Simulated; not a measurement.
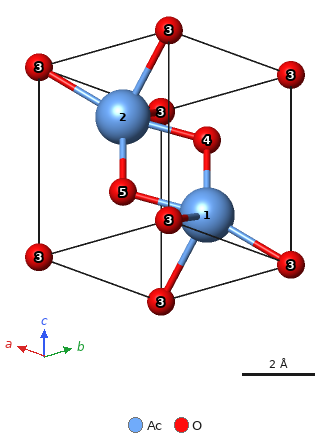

The starting structure (ball-and-stick view of the cell of the calculation, seen at an oblique angle; atoms are numbered from 1 in the order of the input).

# Run report: Ac2O3, geometry relaxation (part 1 of 2)

Ac2O3 (5 atoms in the cell), computed with DFT PBE, scalar-relativistic, plane waves, PAW, no spin polarisation.

The structure was built on a prototype by a generator; it need not be a known phase. Figures and captions count atoms from 1; the log counts them from 0 in places.

## Input
```yaml
crystal:
  lattice:
    - [4.0994897369, -1.0e-10, 0.0]
    - [-2.0497448684, 3.5502622547, 0.0]
    - [0.0, 0.0, 6.448560746]
  atoms:
    - { symbol: Ac, position: [0.3333333333, 0.6666666667, 0.2488231611] }
    - { symbol: Ac, position: [0.6666666667, 0.3333333333, 0.7511768389] }
    - { symbol: O, position: [0.0, 0.0, 0.0] }
    - { symbol: O, position: [0.3333333333, 0.6666666667, 0.6424626995] }
    - { symbol: O, position: [0.6666666667, 0.3333333333, 0.3575373005] }
basis:
  ecutwfc: 600
  ecutrho_ratio: 5
kpoints:
  mp_grid: { grid: [6, 6, 4] }
hamiltonian:
  xc: pbe
scf:
  occupations: { method: gaussian, width: 0.1 }
output:
  forces: true
  stress: true
  eigenvalues: true
relax:
  adjacent_minimum: "off"
  f_tol: 0.03
  max_steps: 40
  cell: { stress_tol: 0.3, fix: [volume] }
```

Run as:
```bash
dft run input.yaml --threads 2 --pin off --max-ram 5632MiB --backend cpu --events-out ev --progress --plain --runs-dir out
```

## Output
```
Engine: dft, aarch64-unknown-linux-gnu
Pseudopotentials: kind: paw
Pseudopotential: Ac, paw, valence charge 21, recommended cutoff 590 eV (normal), Ac.paw
Pseudopotential: O, paw, valence charge 6, recommended cutoff 420 eV (normal), O.paw
Functional definition: PBE
  parameter kappa = 0.804
  parameter beta = 0.06672455060314922
  exchange = pbe_x(kappa = kappa, mu = beta*pi^2/3)
  correlation = pbe_c(beta = beta)
Crystal: 5 atoms, lattice volume = 93.854 Å³
Basis set: ecut = 600 eV, 3127 PW (Γ), exchange–correlation on 80×80×120 points (8 copies of the dense FFT grid, shifted against one another)
Bands: 36, of which v1, the nominal top of the filled ones, is band 30 counted from 1 (29 counted from 0)
Symmetry: 12 space group operations
Space group: P-3m1 (ITA 164), of the structure as read, at distance tolerance 4.5e-5 Å
k-points: 24 of 144
Non-local potential: Ac, projectors of the file, l = 0: 3, l = 1: 3, l = 2: 3, l = 3: 3
Non-local potential: O, projectors of the file, l = 0: 2, l = 1: 2, l = 2: 1
PAW form: soft (Blöchl's): semilocal exchange-correlation on the pseudo side does not see the compensation charge
PAW one-centre angular grid: Ac, 590 points (default); XC on 64 Gauss nodes
PAW one-centre angular grid: O, 110 points (default); XC on 64 Gauss nodes
Initial density: superposition of atomic densities (chi_scale 0.1, normalization cell, long waves kept (reshape's long-wave potential 0.04 eV rms))
Initial wavefunctions: pseudopotential atomic-orbital guess
Functional: x = pbe(κ = 0.804, μ = 0.2195149727645171), c = pbe(β = 0.06672455060314922)
SCF iter   1: F=—  HF=-33782.328495 eV  |F-HF|=—  |Δ(HF+E_count)|=         —  Δρ=8.65e-2  dr2=7.26e0  ethr=3.10e-3  ⟨swp⟩=14.0  Hψ=5142  notcnv=0
preconditioner: auto → Resta (q_TF=auto, 2.532 Å⁻¹)  ε∞=4.3  [insulator: Δε(μ)=2.622 eV  Ē_g=12.609 eV  σ=0.100 eV  W_gap=1.00  n_scr=22 (ndim 8)  ℏωp=23.0 eV  f_vac=0.000  D(μ)=0.00/eV (n_scr^D=0)  ε∞_Penn≈4.3]
SCF iter   2: F=—  HF=-33780.978272 eV  |F-HF|=—  |Δ(HF+E_count)|=    1.35e0  Δρ=3.94e-2  dr2=1.85e0  ethr=3.10e-3  ⟨swp⟩=4.8  Hψ=2012  notcnv=0  defer=36
SCF iter   3: F=—  HF=-33780.654670 eV  |F-HF|=—  |Δ(HF+E_count)|=   3.24e-1  Δρ=1.89e-2  dr2=5.06e-1  ethr=3.09e-3  ⟨swp⟩=2.3  Hψ=1383  notcnv=0  defer=36
SCF iter   4: F=—  HF=-33780.579315 eV  |F-HF|=—  |Δ(HF+E_count)|=   7.54e-2  Δρ=1.18e-2  dr2=1.35e-1  ethr=8.44e-4  ⟨swp⟩=3.8  Hψ=1584  notcnv=0  defer=36
SCF iter   5: F=—  HF=-33780.561477 eV  |F-HF|=—  |Δ(HF+E_count)|=   1.78e-2  Δρ=3.00e-3  dr2=1.24e-2  ethr=2.26e-4  ⟨swp⟩=2.3  Hψ=1271  notcnv=0  defer=36
SCF iter   6: F=—  HF=-33780.568281 eV  |F-HF|=—  |Δ(HF+E_count)|=   6.80e-3  Δρ=1.02e-3  dr2=1.28e-3  ethr=2.07e-5  ⟨swp⟩=2.0  Hψ=1215  notcnv=0  defer=36
SCF iter   7: F=—  HF=-33780.570116 eV  |F-HF|=—  |Δ(HF+E_count)|=   1.84e-3  Δρ=2.01e-4  dr2=4.99e-5  ethr=2.13e-6  ⟨swp⟩=2.0  Hψ=1223  notcnv=0  defer=36
SCF iter   8: F=—  HF=-33780.570273 eV  |F-HF|=—  |Δ(HF+E_count)|=   1.57e-4  Δρ=5.45e-5  dr2=2.76e-6  ethr=8.32e-8  ⟨swp⟩=2.0  Hψ=1323  notcnv=0  defer=36
SCF iter   9: F=—  HF=-33780.570278 eV  |F-HF|=—  |Δ(HF+E_count)|=   4.80e-6  Δρ=1.65e-5  dr2=3.21e-7  ethr=4.60e-9  ⟨swp⟩=2.3  Hψ=1372  notcnv=0  defer=36
SCF iter  10: F=-33780.570278 eV  HF=-33780.570278 eV  |F-HF|=2.62e-9  |Δ(HF+E_count)|=   1.28e-7  Δρ=4.02e-6  dr2=1.30e-8  ethr=1.67e-10  ⟨swp⟩=16.9  Hψ=5655  notcnv=0
SCF 1 converged in 10 iterations: F = -33780.570278 eV  dr2 = 1.30e-8
  greatest PAW one-centre occupation: 0.994 electrons in one spin orbital (limit 2), on the Ac atom at site 1 (counted from 0), in its partial waves of l = 2
relax step   1: F+E_penalty+E_count = -33780.57027781 eV  Δ(F+E_penalty+E_count) = +0.000e0 eV  max|allowed force component| = 1.225e-1 eV/Å  Δτ_max = 0.0000 Å  P = -0.648 GPa  Ω = 93.854 Å³  fix = [volume]  reactions: volume -0.648 GPa  (10 SCF iters, dr2 threshold 1.00e-7 eV, accepted)
Initial density: handed on by an earlier stage of this run
Initial wavefunctions: those handed on with the density
iter 1 solved again at ethr=9.29e-5 eV; its pass at ethr=3.10e-3 eV (dr2=5.58e-2 eV) is discarded
SCF iter   1: F=—  HF=-33780.562972 eV  |F-HF|=—  |Δ(HF+E_count)|=         —  Δρ=6.14e-3  dr2=5.79e-2  ethr=9.29e-5  ⟨swp⟩=1.0  Hψ=5257  notcnv=0
preconditioner: auto → Resta (q_TF=auto, 2.532 Å⁻¹)  ε∞=4.1  [insulator: Δε(μ)=3.450 eV  Ē_g=13.020 eV  σ=0.100 eV  W_gap=1.00  n_scr=22 (ndim 8)  ℏωp=23.0 eV  f_vac=0.052  D(μ)=0.00/eV (n_scr^D=0)  ε∞_Penn≈4.1]
SCF iter   2: F=—  HF=-33780.552816 eV  |F-HF|=—  |Δ(HF+E_count)|=   1.02e-2  Δρ=3.05e-3  dr2=7.22e-3  ethr=9.29e-5  ⟨swp⟩=2.0  Hψ=1264  notcnv=0
SCF iter   3: F=—  HF=-33780.551417 eV  |F-HF|=—  |Δ(HF+E_count)|=   1.40e-3  Δρ=1.48e-3  dr2=2.26e-3  ethr=1.20e-5  ⟨swp⟩=2.0  Hψ=1251  notcnv=0
SCF iter   4: F=—  HF=-33780.551096 eV  |F-HF|=—  |Δ(HF+E_count)|=   3.22e-4  Δρ=3.47e-4  dr2=6.83e-5  ethr=3.77e-6  ⟨swp⟩=2.0  Hψ=1183  notcnv=0
SCF iter   5: F=—  HF=-33780.551132 eV  |F-HF|=—  |Δ(HF+E_count)|=   3.59e-5  Δρ=1.58e-4  dr2=1.90e-5  ethr=1.14e-7  ⟨swp⟩=2.2  Hψ=1320  notcnv=0
SCF iter   6: F=—  HF=-33780.551141 eV  |F-HF|=—  |Δ(HF+E_count)|=   9.08e-6  Δρ=5.57e-5  dr2=3.33e-6  ethr=3.16e-8  ⟨swp⟩=2.0  Hψ=1213  notcnv=0
SCF iter   7: F=-33780.551147 eV  HF=-33780.551147 eV  |F-HF|=3.57e-7  |Δ(HF+E_count)|=   6.37e-6  Δρ=1.34e-5  dr2=2.54e-7  ethr=8.33e-10  ⟨swp⟩=8.4  Hψ=5012  notcnv=0
SCF 2 converged in 7 iterations: F = -33780.551147 eV  dr2 = 2.54e-7
relax step   2: F+E_penalty+E_count = -33780.55114740 eV  Δ(F+E_penalty+E_count) = +1.913e-2 eV  max|allowed force component| = 6.198e-1 eV/Å  Δτ_max = 0.0404 Å  P = -1.833 GPa  Ω = 93.854 Å³  fix = [volume]  (7 SCF iters, dr2 threshold 5.00e-7 eV, rejected (line search))
iter 1 solved again at ethr=5.77e-5 eV; its pass at ethr=3.10e-3 eV (dr2=3.46e-2 eV) is discarded
SCF iter   1: F=—  HF=-33780.579129 eV  |F-HF|=—  |Δ(HF+E_count)|=         —  Δρ=4.76e-3  dr2=3.53e-2  ethr=5.77e-5  ⟨swp⟩=2.2  Hψ=5133  notcnv=0
preconditioner: auto → Resta (q_TF=auto, 2.532 Å⁻¹)  ε∞=4.1  [insulator: Δε(μ)=3.411 eV  Ē_g=13.121 eV  σ=0.100 eV  W_gap=1.00  n_scr=22 (ndim 8)  ℏωp=23.0 eV  f_vac=0.045  D(μ)=0.00/eV (n_scr^D=0)  ε∞_Penn≈4.1]
SCF iter   2: F=—  HF=-33780.572775 eV  |F-HF|=—  |Δ(HF+E_count)|=   6.35e-3  Δρ=2.38e-3  dr2=4.47e-3  ethr=5.77e-5  ⟨swp⟩=2.0  Hψ=1188  notcnv=0
SCF iter   3: F=—  HF=-33780.571852 eV  |F-HF|=—  |Δ(HF+E_count)|=   9.23e-4  Δρ=1.20e-3  dr2=1.52e-3  ethr=7.44e-6  ⟨swp⟩=2.0  Hψ=1267  notcnv=0
SCF iter   4: F=—  HF=-33780.571611 eV  |F-HF|=—  |Δ(HF+E_count)|=   2.41e-4  Δρ=2.75e-4  dr2=4.45e-5  ethr=2.53e-6  ⟨swp⟩=2.0  Hψ=1173  notcnv=0
SCF iter   5: F=—  HF=-33780.571644 eV  |F-HF|=—  |Δ(HF+E_count)|=   3.35e-5  Δρ=1.21e-4  dr2=1.13e-5  ethr=7.41e-8  ⟨swp⟩=2.0  Hψ=1248  notcnv=0
SCF iter   6: F=—  HF=-33780.571643 eV  |F-HF|=—  |Δ(HF+E_count)|=   1.16e-6  Δρ=4.24e-5  dr2=2.04e-6  ethr=1.88e-8  ⟨swp⟩=2.0  Hψ=1106  notcnv=0
SCF iter   7: F=—  HF=-33780.571668 eV  |F-HF|=—  |Δ(HF+E_count)|=   2.50e-5  Δρ=1.07e-5  dr2=1.50e-7  ethr=3.40e-9  ⟨swp⟩=2.0  Hψ=1272  notcnv=0
SCF iter   8: F=—  HF=-33780.571669 eV  |F-HF|=—  |Δ(HF+E_count)|=   2.78e-7  Δρ=2.28e-6  dr2=7.25e-9  ethr=2.49e-10  ⟨swp⟩=2.0  Hψ=1308  notcnv=0
SCF iter   9: F=-33780.571669 eV  HF=-33780.571669 eV  |F-HF|=7.28e-11  |Δ(HF+E_count)|=   8.21e-9  Δρ=5.51e-7  dr2=3.49e-10  ethr=3.00e-12  ⟨swp⟩=9.0  Hψ=4618  notcnv=0
SCF 3 converged in 9 iterations: F = -33780.571669 eV  dr2 = 3.49e-10
relax step   3: F+E_penalty+E_count = -33780.57166852 eV  Δ(F+E_penalty+E_count) = -1.391e-3 eV  max|allowed force component| = 1.283e-2 eV/Å  Δτ_max = 0.0087 Å  P = -0.948 GPa  Ω = 93.854 Å³  energy of the carried Pulay correction = -7.483e-18 eV  fix = [volume]  reactions: volume -0.948 GPa  (9 SCF iters, accepted)
Initial wavefunctions: pseudopotential atomic-orbital guess (no wavefunctions were taken with the density)
iter 1 solved again at ethr=1.83e-8 eV; its pass at ethr=3.10e-3 eV (dr2=1.10e-5 eV) is discarded
SCF iter   1: F=—  HF=-33780.571586 eV  |F-HF|=—  |Δ(HF+E_count)|=         —  Δρ=4.91e-5  dr2=2.81e-8  ethr=1.83e-8  ⟨swp⟩=4.9  Hψ=7842  notcnv=0
preconditioner: auto → Resta (q_TF=auto, 2.532 Å⁻¹)  ε∞=4.1  [insulator: Δε(μ)=3.472 eV  Ē_g=13.096 eV  σ=0.100 eV  W_gap=1.00  n_scr=22 (ndim 8)  ℏωp=23.0 eV  f_vac=0.047  D(μ)=0.00/eV (n_scr^D=0)  ε∞_Penn≈4.1]
SCF iter   2: F=—  HF=-33780.571653 eV  |F-HF|=—  |Δ(HF+E_count)|=   6.69e-5  Δρ=2.47e-5  dr2=7.72e-9  ethr=4.69e-11  ⟨swp⟩=2.0  Hψ=1580  notcnv=0
SCF iter   3: F=—  HF=-33780.571670 eV  |F-HF|=—  |Δ(HF+E_count)|=   1.70e-5  Δρ=2.96e-6  dr2=4.35e-9  ethr=1.29e-11  ⟨swp⟩=2.0  Hψ=1296  notcnv=0
SCF iter   4: F=-33780.571670 eV  HF=-33780.571670 eV  |F-HF|=2.33e-10  |Δ(HF+E_count)|=   8.32e-8  Δρ=3.05e-7  dr2=5.57e-11  ethr=3.00e-12  ⟨swp⟩=6.8  Hψ=4203  notcnv=0
SCF 4 converged in 4 iterations: F = -33780.571670 eV  dr2 = 5.57e-11
relax step   4: F+E_penalty+E_count = -33780.57166984 eV  Δ(F+E_penalty+E_count) = -1.324e-6 eV  max|allowed force component| = 1.286e-2 eV/Å  Δτ_max = 0.0000 Å  P = -0.948 GPa  Ω = 93.854 Å³  fix = [volume]  reactions: volume -0.948 GPa  stress off target by 8.22e-2 GPa on what of the cell is left free  SCF on the basis re-selected at this cell (its energy is not comparable with the rows above)  (4 SCF iters)
```

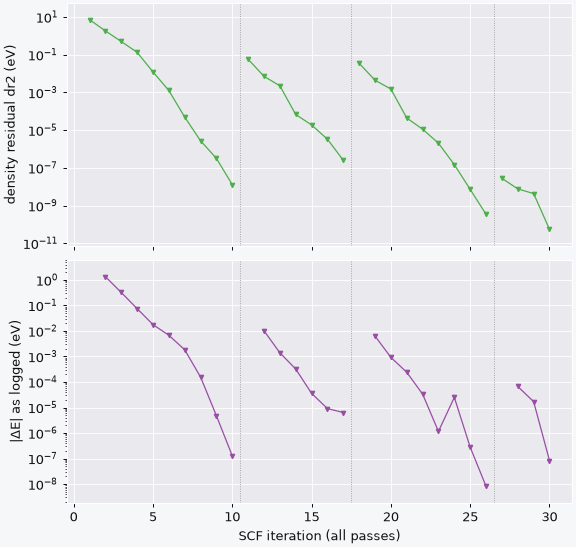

Convergence of the self-consistent field: density residual dr2 and size of the energy change against the SCF iteration. The dotted lines part the SCF passes of the relaxation: geometry steps, rejected trials and re-solves on a re-selected basis. The passes take 10, 7, 9 and 4 iterations.

Run time: the PBE fixed-volume relaxation behind this (5 atoms in its input) needed 17 s of wall time on 2 threads of Arm Neoverse V2, with a peak memory of 0.61 GiB. The host was shared with other jobs. The program was a development build.
